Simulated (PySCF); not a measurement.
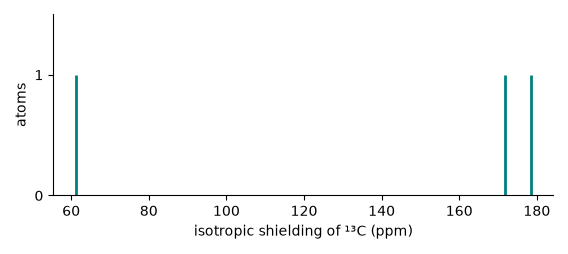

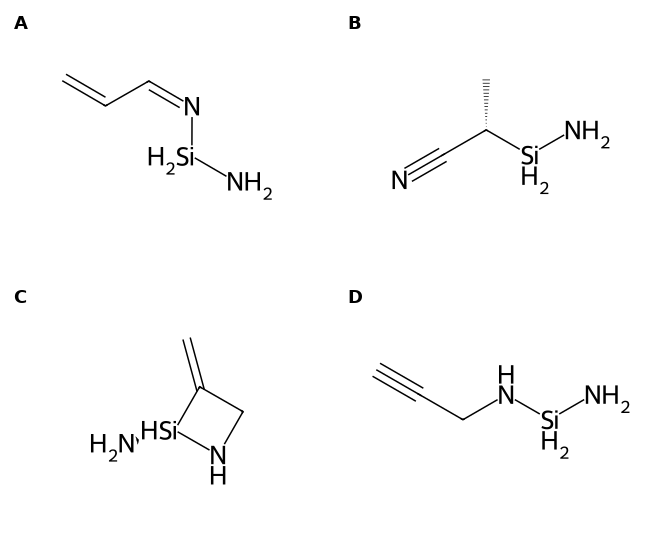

The sticks are computed shieldings of one of the molecules, for one fixed geometry (GFN2-xTB) with near-equal lines merged to their mean. Low shielding means a high chemical shift. Method: GIAO PBE0/pcSseg-1 NMR shielding, non-relativistic, gas phase (PySCF 2.14.0).

### Which molecule gives this pattern?

B, `C[C@@H](C#N)[SiH2]N`. Its 3 C atoms give lines at 61.2, 171.9, 178.4 ppm.

The geometry is semi-empirical. Around Si such bond lengths and angles can be off by a tenth of an ångström or more and by several degrees, and values that hang on the shape move with them.

Cost: 4 timed runs behind this (PBE0/pcSseg-1 NMR shielding; inputs of 14 atoms) took 30 to 38 s of wall time each, on one thread of Arm Neoverse N1. The hosts were shared with other jobs, which can slow a run.
